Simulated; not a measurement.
**SiH5ClO4: molecular dynamics (part 1 of 5)**

- system: SiH5ClO4
- method: RKS PBE0-D4/def2-SVP

It belongs to a series of runs on one base structure; here: dynamics from the highest image of the converged band. Figures and captions count atoms from 1; the log counts them from 0 in places.

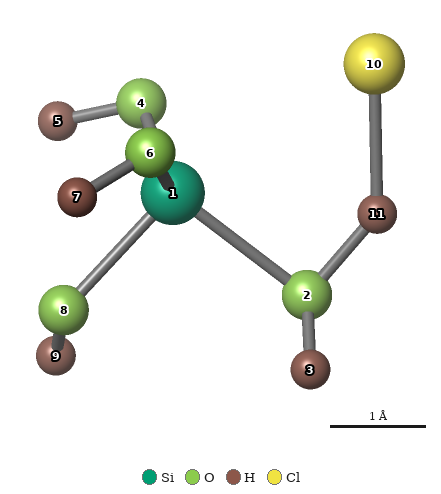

*The structure as given in the input (ball-and-stick view, seen at a tilt; atoms are numbered from 1 in the order of the input).*

Bond lengths as drawn: Cl–H 1.60 Å, H–O 0.96 to 1.15 Å and O–Si 1.65 to 1.80 Å.

### Input
```yaml
crystal:
  periodic: [false, false, false]
  atoms:
    - { symbol: Si, position_ang: [0.080458, 0.162402, 0.091095] }
    - { symbol: O, position_ang: [-0.058893, 0.079195, 1.884947] }
    - { symbol: H, position_ang: [-0.967129, 0.006818, 2.212592] }
    - { symbol: O, position_ang: [1.578426, -0.295592, -0.415841] }
    - { symbol: H, position_ang: [1.528739, -1.07682, -0.978607] }
    - { symbol: O, position_ang: [-0.878366, 1.281776, -0.639899] }
    - { symbol: H, position_ang: [-1.598811, 0.83195, -1.099834] }
    - { symbol: O, position_ang: [-0.889093, -1.186556, -0.201271] }
    - { symbol: H, position_ang: [-0.588458, -2.030017, 0.147638] }
    - { symbol: Cl, position_ang: [1.265391, 2.149873, 1.102537] }
    - { symbol: H, position_ang: [0.476936, 1.090071, 2.006842] }
basis:
  gaussian: { orbitals: def2-SVP }
hamiltonian:
  xc: pbe0
  dispersion: d4
md:
  timestep: 0.5
  n_steps: 200
  ensemble: nve
  temperature: 100.0
  initial_velocities: maxwell_boltzmann
  seed: 5745
```

Machine: 4 threads of Arm Neoverse V1, 24 GiB of memory available, shared host.

Launch command:
```bash
dft run input.yaml --threads 4 --pin off --max-ram 5120MiB --backend cpu --events-out ev --progress --plain --runs-dir out
```

### Log
```
Engine: dft, aarch64-unknown-linux-gnu
Functional definition: PBE0
  parameter a = 0.25
  parameter kappa = 0.804
  parameter beta = 0.06672455060314922
  exchange = (1 - a)*pbe_x(kappa = kappa, mu = beta*pi^2/3) + a*exact_x
  correlation = pbe_c(beta = beta)
1175 factors; integrals over basis functions are off by at most 4.1e-4 eV
mean field evaluation 1: about -28634.2558 eV, gradient 8.1e1 eV
mean field evaluation 2: about -28625.4959 eV, gradient 1.1e2 eV
mean field evaluation 4: about -28645.2951 eV, gradient 2.5e0 eV
mean field evaluation 8: about -28645.3061 eV, gradient 3.7e-2 eV
mean field -28645.30612765 eV, -1052.6955837054 hartree, gradient 3.2e-5 eV, S^2 0.000000; 0 other end points of the search recorded, 0 dependent functions left out
the calculation of the forces begins
reference -28645.30615066 eV, -1052.6955845510 hartree; 34, 34 occupied and 83, 83 virtual orbitals, 1175 factors
md step     0: t =     0.00 fs  T =   100.0 K  F+E_penalty+E_count = -28645.53476046 eV  E_kin = 0.116334 eV  conserved = -28645.41842646 eV  (24 SCF iters)
these checks for a lower state are left out or cut short: starts, cluster_reference, orbital_swaps, neighbouring_geometries, increment
1175 factors; integrals over basis functions are off by at most 4.1e-4 eV
mean field evaluation 16: about -28645.3031 eV, gradient 7.6e-1 eV
mean field -28645.30391714 eV, -1052.6955024704 hartree, gradient 5.5e-5 eV, S^2 0.000000; 0 other end points of the search recorded, 0 dependent functions left out
the calculation of the forces begins
reference -28645.30394016 eV, -1052.6955033165 hartree; 34, 34 occupied and 83, 83 virtual orbitals, 1175 factors
md step     1: t =     0.50 fs  T =    98.1 K  F+E_penalty+E_count = -28645.53249340 eV  E_kin = 0.114126 eV  conserved = -28645.41836749 eV  (25 SCF iters)
[... from here on the SCF iterations and repeated set-up lines of each step are left out, up to the last step ...]
md step     2: t =     1.00 fs  T =    93.3 K  F+E_penalty+E_count = -28645.52668226 eV  E_kin = 0.108482 eV  conserved = -28645.41819979 eV  (25 SCF iters)
md step     3: t =     1.50 fs  T =    87.6 K  F+E_penalty+E_count = -28645.51993340 eV  E_kin = 0.101920 eV  conserved = -28645.41801300 eV  (26 SCF iters)
md step     4: t =     2.00 fs  T =    83.6 K  F+E_penalty+E_count = -28645.51512040 eV  E_kin = 0.097204 eV  conserved = -28645.41791623 eV  (26 SCF iters)
md step     5: t =     2.50 fs  T =    82.3 K  F+E_penalty+E_count = -28645.51373036 eV  E_kin = 0.095765 eV  conserved = -28645.41796513 eV  (26 SCF iters)
md step     6: t =     3.00 fs  T =    83.3 K  F+E_penalty+E_count = -28645.51502520 eV  E_kin = 0.096903 eV  conserved = -28645.41812234 eV  (25 SCF iters)
md step     7: t =     3.50 fs  T =    84.5 K  F+E_penalty+E_count = -28645.51659887 eV  E_kin = 0.098312 eV  conserved = -28645.41828737 eV  (26 SCF iters)
md step     8: t =     4.00 fs  T =    83.8 K  F+E_penalty+E_count = -28645.51589554 eV  E_kin = 0.097529 eV  conserved = -28645.41836658 eV  (25 SCF iters)
md step     9: t =     4.50 fs  T =    80.2 K  F+E_penalty+E_count = -28645.51165546 eV  E_kin = 0.093331 eV  conserved = -28645.41832399 eV  (25 SCF iters)
md step    10: t =     5.00 fs  T =    74.2 K  F+E_penalty+E_count = -28645.50450080 eV  E_kin = 0.086313 eV  conserved = -28645.41818761 eV  (25 SCF iters)
md step    11: t =     5.50 fs  T =    67.5 K  F+E_penalty+E_count = -28645.49652691 eV  E_kin = 0.078502 eV  conserved = -28645.41802536 eV  (25 SCF iters)
md step    12: t =     6.00 fs  T =    62.2 K  F+E_penalty+E_count = -28645.49025097 eV  E_kin = 0.072339 eV  conserved = -28645.41791195 eV  (23 SCF iters)
md step    13: t =     6.50 fs  T =    59.8 K  F+E_penalty+E_count = -28645.48743619 eV  E_kin = 0.069537 eV  conserved = -28645.41789922 eV  (22 SCF iters)
md step    14: t =     7.00 fs  T =    60.4 K  F+E_penalty+E_count = -28645.48827409 eV  E_kin = 0.070278 eV  conserved = -28645.41799589 eV  (22 SCF iters)
md step    15: t =     7.50 fs  T =    62.8 K  F+E_penalty+E_count = -28645.49125885 eV  E_kin = 0.073098 eV  conserved = -28645.41816047 eV  (25 SCF iters)
md step    16: t =     8.00 fs  T =    64.9 K  F+E_penalty+E_count = -28645.49384400 eV  E_kin = 0.075528 eV  conserved = -28645.41831604 eV  (26 SCF iters)
md step    17: t =     8.50 fs  T =    64.7 K  F+E_penalty+E_count = -28645.49364798 eV  E_kin = 0.075266 eV  conserved = -28645.41838225 eV  (26 SCF iters)
md step    18: t =     9.00 fs  T =    61.4 K  F+E_penalty+E_count = -28645.48969358 eV  E_kin = 0.071377 eV  conserved = -28645.41831669 eV  (25 SCF iters)
md step    19: t =     9.50 fs  T =    55.8 K  F+E_penalty+E_count = -28645.48303690 eV  E_kin = 0.064890 eV  conserved = -28645.41814711 eV  (26 SCF iters)
md step    20: t =    10.00 fs  T =    50.2 K  F+E_penalty+E_count = -28645.47631270 eV  E_kin = 0.058345 eV  conserved = -28645.41796759 eV  (25 SCF iters)
md step    21: t =    10.50 fs  T =    46.8 K  F+E_penalty+E_count = -28645.47228640 eV  E_kin = 0.054401 eV  conserved = -28645.41788526 eV  (22 SCF iters)
md step    22: t =    11.00 fs  T =    46.7 K  F+E_penalty+E_count = -28645.47222868 eV  E_kin = 0.054281 eV  conserved = -28645.41794759 eV  (22 SCF iters)
md step    23: t =    11.50 fs  T =    49.1 K  F+E_penalty+E_count = -28645.47519703 eV  E_kin = 0.057088 eV  conserved = -28645.41810929 eV  (22 SCF iters)
md step    24: t =    12.00 fs  T =    52.0 K  F+E_penalty+E_count = -28645.47870926 eV  E_kin = 0.060440 eV  conserved = -28645.41826909 eV  (26 SCF iters)
md step    25: t =    12.50 fs  T =    53.2 K  F+E_penalty+E_count = -28645.48027588 eV  E_kin = 0.061936 eV  conserved = -28645.41833972 eV  (26 SCF iters)
md step    26: t =    13.00 fs  T =    52.0 K  F+E_penalty+E_count = -28645.47875474 eV  E_kin = 0.060462 eV  conserved = -28645.41829312 eV  (25 SCF iters)
md step    27: t =    13.50 fs  T =    48.7 K  F+E_penalty+E_count = -28645.47481835 eV  E_kin = 0.056657 eV  conserved = -28645.41816179 eV  (25 SCF iters)
md step    28: t =    14.00 fs  T =    45.1 K  F+E_penalty+E_count = -28645.47047508 eV  E_kin = 0.052462 eV  conserved = -28645.41801324 eV  (23 SCF iters)
md step    29: t =    14.50 fs  T =    43.1 K  F+E_penalty+E_count = -28645.46802156 eV  E_kin = 0.050103 eV  conserved = -28645.41791829 eV  (23 SCF iters)
md step    30: t =    15.00 fs  T =    43.8 K  F+E_penalty+E_count = -28645.46892649 eV  E_kin = 0.051002 eV  conserved = -28645.41792402 eV  (22 SCF iters)
md step    31: t =    15.50 fs  T =    47.3 K  F+E_penalty+E_count = -28645.47309262 eV  E_kin = 0.055059 eV  conserved = -28645.41803402 eV  (22 SCF iters)
md step    32: t =    16.00 fs  T =    52.1 K  F+E_penalty+E_count = -28645.47880610 eV  E_kin = 0.060602 eV  conserved = -28645.41820398 eV  (22 SCF iters)
md step    33: t =    16.50 fs  T =    55.9 K  F+E_penalty+E_count = -28645.48344062 eV  E_kin = 0.065085 eV  conserved = -28645.41835603 eV  (26 SCF iters)
md step    34: t =    17.00 fs  T =    57.0 K  F+E_penalty+E_count = -28645.48467615 eV  E_kin = 0.066264 eV  conserved = -28645.41841175 eV  (26 SCF iters)
md step    35: t =    17.50 fs  T =    54.5 K  F+E_penalty+E_count = -28645.48170491 eV  E_kin = 0.063371 eV  conserved = -28645.41833404 eV  (26 SCF iters)
md step    36: t =    18.00 fs  T =    49.5 K  F+E_penalty+E_count = -28645.47577514 eV  E_kin = 0.057617 eV  conserved = -28645.41815774 eV  (25 SCF iters)
md step    37: t =    18.50 fs  T =    44.4 K  F+E_penalty+E_count = -28645.46962666 eV  E_kin = 0.051645 eV  conserved = -28645.41798126 eV  (23 SCF iters)
md step    38: t =    19.00 fs  T =    41.3 K  F+E_penalty+E_count = -28645.46597828 eV  E_kin = 0.048069 eV  conserved = -28645.41790909 eV  (22 SCF iters)
md step    39: t =    19.50 fs  T =    41.2 K  F+E_penalty+E_count = -28645.46594688 eV  E_kin = 0.047968 eV  conserved = -28645.41797937 eV  (23 SCF iters)
md step    40: t =    20.00 fs  T =    43.3 K  F+E_penalty+E_count = -28645.46846559 eV  E_kin = 0.050326 eV  conserved = -28645.41813912 eV  (23 SCF iters)
md step    41: t =    20.50 fs  T =    45.4 K  F+E_penalty+E_count = -28645.47107410 eV  E_kin = 0.052787 eV  conserved = -28645.41828702 eV  (26 SCF iters)
md step    42: t =    21.00 fs  T =    45.7 K  F+E_penalty+E_count = -28645.47145592 eV  E_kin = 0.053114 eV  conserved = -28645.41834239 eV  (25 SCF iters)
md step    43: t =    21.50 fs  T =    43.3 K  F+E_penalty+E_count = -28645.46869797 eV  E_kin = 0.050414 eV  conserved = -28645.41828431 eV  (26 SCF iters)
md step    44: t =    22.00 fs  T =    39.1 K  F+E_penalty+E_count = -28645.46365068 eV  E_kin = 0.045503 eV  conserved = -28645.41814813 eV  (22 SCF iters)
md step    45: t =    22.50 fs  T =    34.7 K  F+E_penalty+E_count = -28645.45840317 eV  E_kin = 0.040404 eV  conserved = -28645.41799945 eV  (23 SCF iters)
md step    46: t =    23.00 fs  T =    32.1 K  F+E_penalty+E_count = -28645.45526049 eV  E_kin = 0.037355 eV  conserved = -28645.41790544 eV  (23 SCF iters)
md step    47: t =    23.50 fs  T =    32.5 K  F+E_penalty+E_count = -28645.45568299 eV  E_kin = 0.037773 eV  conserved = -28645.41791039 eV  (22 SCF iters)
md step    48: t =    24.00 fs  T =    35.7 K  F+E_penalty+E_count = -28645.45959059 eV  E_kin = 0.041573 eV  conserved = -28645.41801767 eV  (22 SCF iters)
md step    49: t =    24.50 fs  T =    40.5 K  F+E_penalty+E_count = -28645.46532087 eV  E_kin = 0.047137 eV  conserved = -28645.41818373 eV  (24 SCF iters)
md step    50: t =    25.00 fs  T =    44.7 K  F+E_penalty+E_count = -28645.47032266 eV  E_kin = 0.051991 eV  conserved = -28645.41833138 eV  (25 SCF iters)
md step    51: t =    25.50 fs  T =    46.4 K  F+E_penalty+E_count = -28645.47236301 eV  E_kin = 0.053980 eV  conserved = -28645.41838277 eV  (25 SCF iters)
md step    52: t =    26.00 fs  T =    45.1 K  F+E_penalty+E_count = -28645.47071956 eV  E_kin = 0.052417 eV  conserved = -28645.41830261 eV  (25 SCF iters)
md step    53: t =    26.50 fs  T =    41.7 K  F+E_penalty+E_count = -28645.46669382 eV  E_kin = 0.048566 eV  conserved = -28645.41812825 eV  (26 SCF iters)
md step    54: t =    27.00 fs  T =    38.7 K  F+E_penalty+E_count = -28645.46300955 eV  E_kin = 0.045051 eV  conserved = -28645.41795816 eV  (22 SCF iters)
md step    55: t =    27.50 fs  T =    38.2 K  F+E_penalty+E_count = -28645.46230361 eV  E_kin = 0.044412 eV  conserved = -28645.41789157 eV  (22 SCF iters)
md step    56: t =    28.00 fs  T =    41.0 K  F+E_penalty+E_count = -28645.46562286 eV  E_kin = 0.047663 eV  conserved = -28645.41795991 eV  (23 SCF iters)
md step    57: t =    28.50 fs  T =    46.3 K  F+E_penalty+E_count = -28645.47194042 eV  E_kin = 0.053831 eV  conserved = -28645.41810903 eV  (22 SCF iters)
md step    58: t =    29.00 fs  T =    52.2 K  F+E_penalty+E_count = -28645.47895849 eV  E_kin = 0.060713 eV  conserved = -28645.41824562 eV  (22 SCF iters)
md step    59: t =    29.50 fs  T =    56.9 K  F+E_penalty+E_count = -28645.48452664 eV  E_kin = 0.066226 eV  conserved = -28645.41830055 eV  (26 SCF iters)
md step    60: t =    30.00 fs  T =    59.7 K  F+E_penalty+E_count = -28645.48772955 eV  E_kin = 0.069470 eV  conserved = -28645.41825943 eV  (26 SCF iters)
md step    61: t =    30.50 fs  T =    61.0 K  F+E_penalty+E_count = -28645.48914816 eV  E_kin = 0.070993 eV  conserved = -28645.41815479 eV  (25 SCF iters)
md step    62: t =    31.00 fs  T =    62.2 K  F+E_penalty+E_count = -28645.49037622 eV  E_kin = 0.072334 eV  conserved = -28645.41804203 eV  (22 SCF iters)
md step    63: t =    31.50 fs  T =    64.6 K  F+E_penalty+E_count = -28645.49315156 eV  E_kin = 0.075175 eV  conserved = -28645.41797672 eV  (25 SCF iters)
md step    64: t =    32.00 fs  T =    69.2 K  F+E_penalty+E_count = -28645.49847500 eV  E_kin = 0.080479 eV  conserved = -28645.41799551 eV  (22 SCF iters)
md step    65: t =    32.50 fs  T =    75.6 K  F+E_penalty+E_count = -28645.50603719 eV  E_kin = 0.087937 eV  conserved = -28645.41809987 eV  (23 SCF iters)
md step    66: t =    33.00 fs  T =    82.5 K  F+E_penalty+E_count = -28645.51420940 eV  E_kin = 0.095960 eV  conserved = -28645.41824918 eV  (26 SCF iters)
md step    67: t =    33.50 fs  T =    88.0 K  F+E_penalty+E_count = -28645.52069701 eV  E_kin = 0.102326 eV  conserved = -28645.41837084 eV  (26 SCF iters)
md step    68: t =    34.00 fs  T =    90.5 K  F+E_penalty+E_count = -28645.52367049 eV  E_kin = 0.105278 eV  conserved = -28645.41839296 eV  (25 SCF iters)
md step    69: t =    34.50 fs  T =    89.9 K  F+E_penalty+E_count = -28645.52285996 eV  E_kin = 0.104572 eV  conserved = -28645.41828754 eV  (26 SCF iters)
md step    70: t =    35.00 fs  T =    87.6 K  F+E_penalty+E_count = -28645.51995046 eV  E_kin = 0.101851 eV  conserved = -28645.41809976 eV  (25 SCF iters)
md step    71: t =    35.50 fs  T =    85.9 K  F+E_penalty+E_count = -28645.51786186 eV  E_kin = 0.099929 eV  conserved = -28645.41793243 eV  (22 SCF iters)
md step    72: t =    36.00 fs  T =    87.1 K  F+E_penalty+E_count = -28645.51917750 eV  E_kin = 0.101295 eV  conserved = -28645.41788234 eV  (22 SCF iters)
md step    73: t =    36.50 fs  T =    91.7 K  F+E_penalty+E_count = -28645.52467936 eV  E_kin = 0.106706 eV  conserved = -28645.41797338 eV  (23 SCF iters)
md step    74: t =    37.00 fs  T =    98.7 K  F+E_penalty+E_count = -28645.53297713 eV  E_kin = 0.114832 eV  conserved = -28645.41814491 eV  (26 SCF iters)
md step    75: t =    37.50 fs  T =   105.8 K  F+E_penalty+E_count = -28645.54141578 eV  E_kin = 0.123115 eV  conserved = -28645.41830059 eV  (26 SCF iters)
md step    76: t =    38.00 fs  T =   111.0 K  F+E_penalty+E_count = -28645.54754395 eV  E_kin = 0.129173 eV  conserved = -28645.41837105 eV  (25 SCF iters)
md step    77: t =    38.50 fs  T =   113.4 K  F+E_penalty+E_count = -28645.55021481 eV  E_kin = 0.131875 eV  conserved = -28645.41833998 eV  (25 SCF iters)
md step    78: t =    39.00 fs  T =   113.2 K  F+E_penalty+E_count = -28645.54987871 eV  E_kin = 0.131643 eV  conserved = -28645.41823536 eV  (25 SCF iters)
md step    79: t =    39.50 fs  T =   111.8 K  F+E_penalty+E_count = -28645.54816777 eV  E_kin = 0.130060 eV  conserved = -28645.41810727 eV  (26 SCF iters)
md step    80: t =    40.00 fs  T =   111.0 K  F+E_penalty+E_count = -28645.54710391 eV  E_kin = 0.129095 eV  conserved = -28645.41800868 eV  (26 SCF iters)
md step    81: t =    40.50 fs  T =   112.0 K  F+E_penalty+E_count = -28645.54824875 eV  E_kin = 0.130269 eV  conserved = -28645.41797997 eV  (25 SCF iters)
md step    82: t =    41.00 fs  T =   115.2 K  F+E_penalty+E_count = -28645.55206621 eV  E_kin = 0.134033 eV  conserved = -28645.41803297 eV  (26 SCF iters)
md step    83: t =    41.50 fs  T =   120.0 K  F+E_penalty+E_count = -28645.55774458 eV  E_kin = 0.139602 eV  conserved = -28645.41814238 eV  (26 SCF iters)
md step    84: t =    42.00 fs  T =   125.0 K  F+E_penalty+E_count = -28645.56361227 eV  E_kin = 0.145362 eV  conserved = -28645.41825017 eV  (27 SCF iters)
md step    85: t =    42.50 fs  T =   128.7 K  F+E_penalty+E_count = -28645.56804503 eV  E_kin = 0.149752 eV  conserved = -28645.41829281 eV  (26 SCF iters)
md step    86: t =    43.00 fs  T =   130.8 K  F+E_penalty+E_count = -28645.57043748 eV  E_kin = 0.152198 eV  conserved = -28645.41823953 eV  (25 SCF iters)
md step    87: t =    43.50 fs  T =   132.0 K  F+E_penalty+E_count = -28645.57164039 eV  E_kin = 0.153518 eV  conserved = -28645.41812288 eV  (26 SCF iters)
md step    88: t =    44.00 fs  T =   133.6 K  F+E_penalty+E_count = -28645.57344857 eV  E_kin = 0.155424 eV  conserved = -28645.41802418 eV  (26 SCF iters)
md step    89: t =    44.50 fs  T =   137.0 K  F+E_penalty+E_count = -28645.57736330 eV  E_kin = 0.159346 eV  conserved = -28645.41801777 eV  (25 SCF iters)
md step    90: t =    45.00 fs  T =   142.1 K  F+E_penalty+E_count = -28645.58348071 eV  E_kin = 0.165369 eV  conserved = -28645.41811199 eV  (25 SCF iters)
md step    91: t =    45.50 fs  T =   148.0 K  F+E_penalty+E_count = -28645.59036382 eV  E_kin = 0.172120 eV  conserved = -28645.41824403 eV  (25 SCF iters)
md step    92: t =    46.00 fs  T =   152.7 K  F+E_penalty+E_count = -28645.59598059 eV  E_kin = 0.177650 eV  conserved = -28645.41833011 eV  (26 SCF iters)
md step    93: t =    46.50 fs  T =   155.3 K  F+E_penalty+E_count = -28645.59897942 eV  E_kin = 0.180658 eV  conserved = -28645.41832101 eV  (25 SCF iters)
md step    94: t =    47.00 fs  T =   155.8 K  F+E_penalty+E_count = -28645.59946535 eV  E_kin = 0.181243 eV  conserved = -28645.41822265 eV  (25 SCF iters)
md step    95: t =    47.50 fs  T =   155.5 K  F+E_penalty+E_count = -28645.59893996 eV  E_kin = 0.180858 eV  conserved = -28645.41808160 eV  (25 SCF iters)
md step    96: t =    48.00 fs  T =   156.1 K  F+E_penalty+E_count = -28645.59958837 eV  E_kin = 0.181628 eV  conserved = -28645.41796030 eV  (25 SCF iters)
md step    97: t =    48.50 fs  T =   159.4 K  F+E_penalty+E_count = -28645.60329379 eV  E_kin = 0.185379 eV  conserved = -28645.41791514 eV  (25 SCF iters)
md step    98: t =    49.00 fs  T =   165.7 K  F+E_penalty+E_count = -28645.61074608 eV  E_kin = 0.192769 eV  conserved = -28645.41797692 eV  (26 SCF iters)
md step    99: t =    49.50 fs  T =   174.4 K  F+E_penalty+E_count = -28645.62096822 eV  E_kin = 0.202834 eV  conserved = -28645.41813411 eV  (26 SCF iters)
md step   100: t =    50.00 fs  T =   183.3 K  F+E_penalty+E_count = -28645.63152161 eV  E_kin = 0.213195 eV  conserved = -28645.41832662 eV  (25 SCF iters)
md step   101: t =    50.50 fs  T =   190.0 K  F+E_penalty+E_count = -28645.63946288 eV  E_kin = 0.221000 eV  conserved = -28645.41846248 eV  (25 SCF iters)
md step   102: t =    51.00 fs  T =   192.8 K  F+E_penalty+E_count = -28645.64276849 eV  E_kin = 0.224308 eV  conserved = -28645.41846065 eV  (25 SCF iters)
md step   103: t =    51.50 fs  T =   191.9 K  F+E_penalty+E_count = -28645.64155936 eV  E_kin = 0.223257 eV  conserved = -28645.41830239 eV  (25 SCF iters)
md step   104: t =    52.00 fs  T =   189.3 K  F+E_penalty+E_count = -28645.63833800 eV  E_kin = 0.220277 eV  conserved = -28645.41806084 eV  (26 SCF iters)
md step   105: t =    52.50 fs  T =   188.2 K  F+E_penalty+E_count = -28645.63684037 eV  E_kin = 0.218970 eV  conserved = -28645.41787076 eV  (26 SCF iters)
md step   106: t =    53.00 fs  T =   191.0 K  F+E_penalty+E_count = -28645.63998912 eV  E_kin = 0.222145 eV  conserved = -28645.41784423 eV  (26 SCF iters)
md step   107: t =    53.50 fs  T =   197.9 K  F+E_penalty+E_count = -28645.64820448 eV  E_kin = 0.230211 eV  conserved = -28645.41799385 eV  (26 SCF iters)
md step   108: t =    54.00 fs  T =   207.1 K  F+E_penalty+E_count = -28645.65920565 eV  E_kin = 0.240977 eV  conserved = -28645.41822897 eV  (26 SCF iters)
md step   109: t =    54.50 fs  T =   215.7 K  F+E_penalty+E_count = -28645.66937250 eV  E_kin = 0.250950 eV  conserved = -28645.41842221 eV  (26 SCF iters)
md step   110: t =    55.00 fs  T =   221.1 K  F+E_penalty+E_count = -28645.67568510 eV  E_kin = 0.257198 eV  conserved = -28645.41848697 eV  (26 SCF iters)
md step   111: t =    55.50 fs  T =   222.4 K  F+E_penalty+E_count = -28645.67708627 eV  E_kin = 0.258676 eV  conserved = -28645.41840977 eV  (25 SCF iters)
md step   112: t =    56.00 fs  T =   220.5 K  F+E_penalty+E_count = -28645.67473490 eV  E_kin = 0.256498 eV  conserved = -28645.41823733 eV  (26 SCF iters)
```

The PBE0-D4/def2-SVP dynamics run behind this (11 atoms in its input) needed 6.5 min on 4 threads of Arm Neoverse V1. The machine was shared, and the program was a development build.
